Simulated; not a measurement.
Si4H10O and related structures: several calculations on one system

Part 1: Relaxation

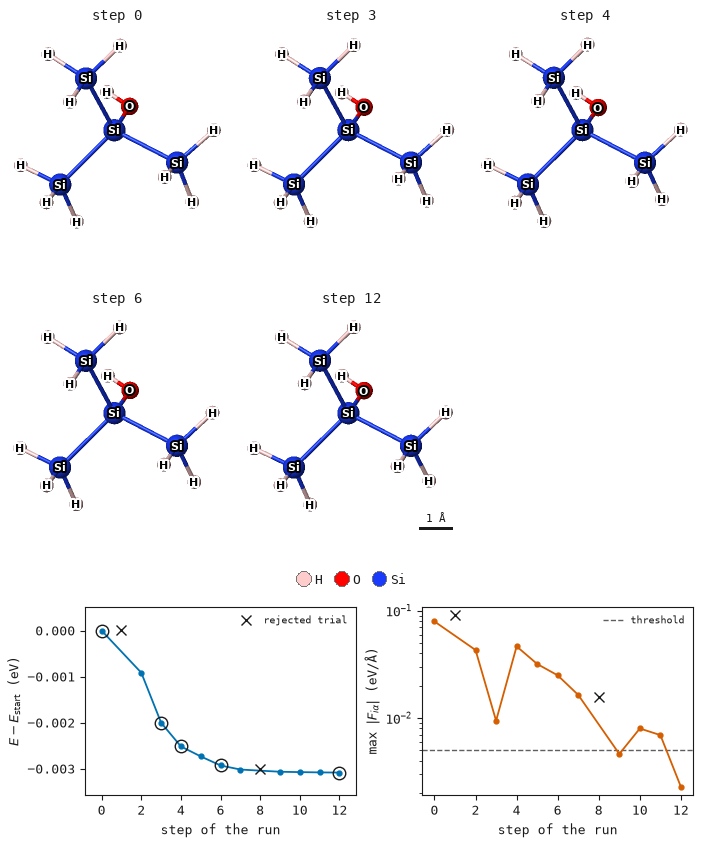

Frames of a relaxation of Si4H10O, marked on the history of the run. A ball-and-stick model, seen at a tilt.

The calculation used RKS PBE0-D4/def2-TZVP.

Input
```yaml
crystal:
  periodic: [false, false, false]
  atoms:
    - {symbol: H, position_ang: [-0.328485, -0.562425, -2.145491]}
    - {symbol: O, position_ang: [-0.296969, -0.790248, -1.214352]}
    - {symbol: Si, position_ang: [0.719736, 0.117225, -0.249240]}
    - {symbol: Si, position_ang: [0.168094, 2.399910, -0.284384]}
    - {symbol: Si, position_ang: [0.534786, -0.690220, 1.939586]}
    - {symbol: Si, position_ang: [2.959641, -0.084601, -0.927578]}
    - {symbol: H, position_ang: [0.212159, 2.923039, -1.679589]}
    - {symbol: H, position_ang: [-1.191738, 2.647993, 0.265899]}
    - {symbol: H, position_ang: [1.163139, 3.150347, 0.530226]}
    - {symbol: H, position_ang: [-0.779478, -0.360629, 2.551490]}
    - {symbol: H, position_ang: [1.607094, -0.030472, 2.735777]}
    - {symbol: H, position_ang: [0.740761, -2.162469, 1.983059]}
    - {symbol: H, position_ang: [3.454555, -1.479746, -0.774072]}
    - {symbol: H, position_ang: [3.104974, 0.307595, -2.358253]}
    - {symbol: H, position_ang: [3.805754, 0.820308, -0.102477]}
basis:
  gaussian: {orbitals: def2-TZVP}
hamiltonian: {xc: pbe0, dispersion: d4}
relax: {f_tol: 0.005, max_steps: 200}
```

Command:
```bash
dft run in.yaml --threads 4 --pin off --events-out ev --progress --plain --max-ram 63488MiB --backend cuda --devices 0, --max-vram 37GiB
```

### Describe the path.

Over 10 accepted moves (12 points after the start) the energy falls by 0.003 eV. The largest force component goes from 0.079 to 0.0023 eV/Å. The line search rejected the trial steps at points 1, 8 of the run, counted from 0. The forces were under the threshold at step 9 (counted from 0), but the run went on from there. H11 moves most after the best rigid fit: 0.21 Å. By element the largest moves are H 0.21 Å, O 0.04 Å, Si 0.03 Å. From step 0 to 3: H10 moves most (0.06 Å), energy −0.002 eV. From step 3 to 4: H11 moves most (0.08 Å), energy −0.001 eV. From step 4 to 6: H atoms move most (0.02 Å), energy 0.000 eV. From step 6 to 12: H11 moves most (0.06 Å), energy 0.000 eV.

```csv
step,"E − E(0), eV","largest force component, eV/Å",note
0,0.0000,0.0794,
1,0.0000,0.0908,rejected
2,-0.0009,0.0430,
3,-0.0020,0.0094,
4,-0.0025,0.0465,
5,-0.0027,0.0319,
6,-0.0029,0.0250,
7,-0.0030,0.0164,
8,-0.0030,0.0158,rejected
9,-0.0031,0.0046,
10,-0.0031,0.0080,
11,-0.0031,0.0069,
12,-0.0031,0.0023,
```

Part 2: Relaxation

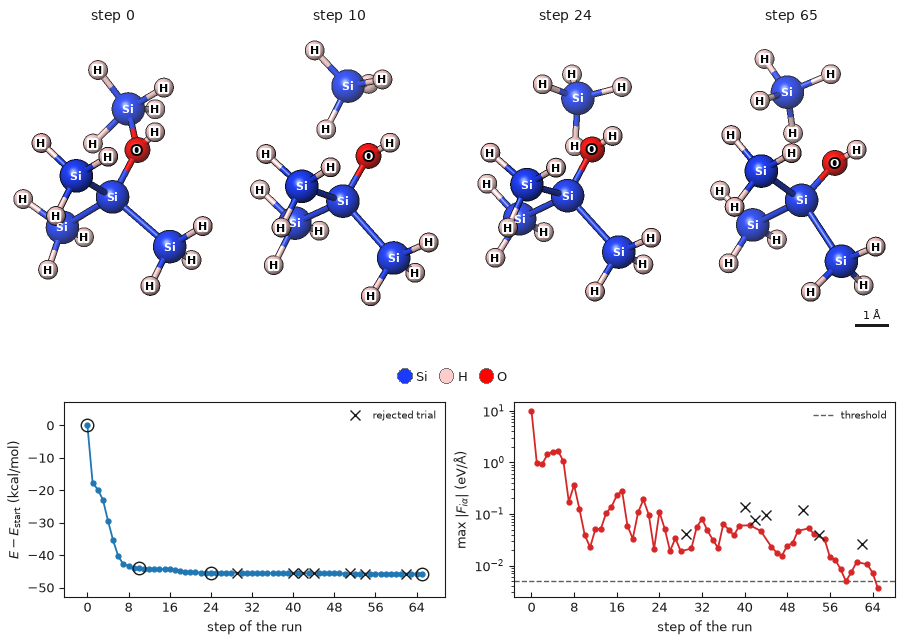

Frames of a relaxation of Si5H14O (started from a transition state, displaced along its imaginary mode), marked on the history of the run. A ball-and-stick model, seen from a free direction.

All numbers below come from RKS PBE0-D4/def2-TZVP. (force threshold 0.005 eV/Å; at most 200 steps)

What happens along the run?

Answer. Over 58 accepted moves (65 points after the start) the energy falls by 45.7 kcal/mol. The largest force component goes from 10 to 0.0036 eV/Å. The line search rejected the trial steps at points 29, 40, 42, 44, 51, 54, 62 of the run, counted from 0. The forces were under the threshold at step 59 (counted from 0), but the run went on from there. The largest move after the best rigid fit is that of an H atom, 2.58 Å. By element the largest moves are H 2.58 Å, Si 0.82 Å, O 0.71 Å. Some distances before and after: H–Si 2.076 → 3.583 Å, O–Si 1.911 → 3.122 Å, H–O 0.838 → 0.959 Å, O–Si 1.758 → 1.670 Å. Bonds break, among them: O–Si (1.91 → 3.12 Å). Bond angles that change, for instance: H–Si–H 156.9° → 110.5°, H–Si–H 90.5° → 110.2°, H–Si–H 96.0° → 108.6°. The run took about 110 s of wall time on a shared GPU. From step 0 to 10: an H atom moves most (1.37 Å), energy −44.1 kcal/mol. From step 10 to 24: an H atom moves most (1.39 Å), energy −1.33 kcal/mol. From step 24 to 65: an H atom moves most (1.34 Å), energy −0.28 kcal/mol.

Part 3: Reaction

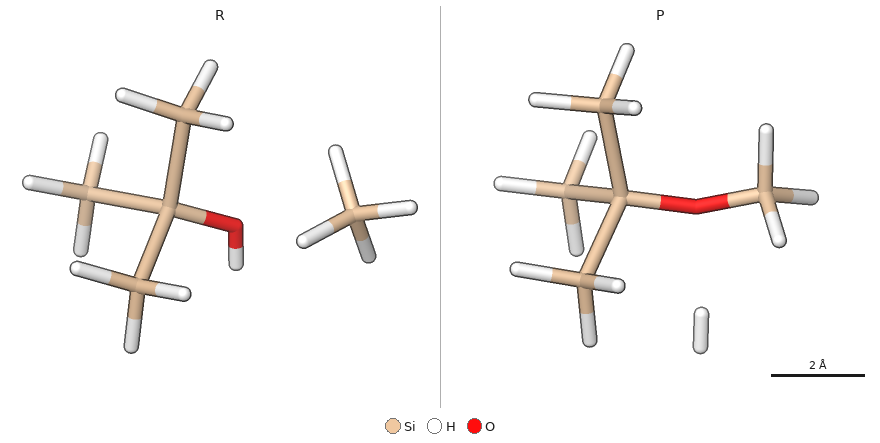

Reactant (R) and product (P) of one elementary step of Si5H14O. The picture is a stick view, seen face on.

Stationary points at PBE0-D4/def2-TZVP, single-point energies with CCSD(T)/CBS (def2-TZVPP where no basis is named). The energies are electronic, without zero-point or thermal terms, and both ends are the relaxed geometries reached downhill from the saddle, with any fragments still in contact. CCSD(T)/CBS stands for a frozen-core estimate: MP2 correlation extrapolated from def2-TZVPP and def2-QZVPP, CCSD(T) minus MP2 from the smaller set.

> Predict the saddle point between them and the barrier.

Counted by bonded pieces, R holds SiH₄ + Si₄H₁₀O and P holds H₂ + Si₅H₁₂O. From R over the saddle to P, bonds form: O–Si (3.12 → 1.84 → 1.64 Å), H–H (3.09 → 1.19 → 0.75 Å). Bonds break: H–Si (1.48 → 1.72 → 4.27 Å), H–O (0.96 → 1.09 → 2.72 Å). The saddle has one imaginary mode, 1168i cm⁻¹. With CCSD(T)/CBS the barrier is 37.9 kcal/mol from R and 56.4 kcal/mol from P, and P lies 18.5 kcal/mol below R.

The saddle point in the same view, with dashed sticks for the bonds that form or break:

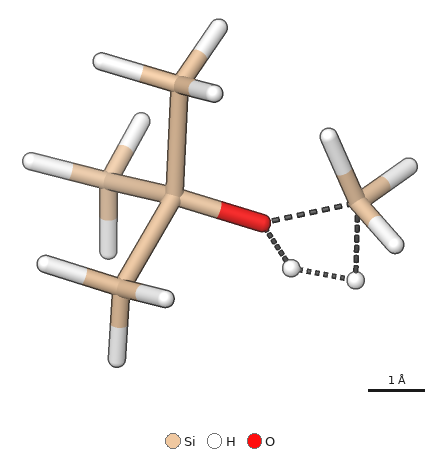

Hardware used for the timed runs behind this: one NVIDIA H100 GPU, with 4 threads of AMD EPYC 7R13. The hosts and some GPUs were shared, and the program was a development build.
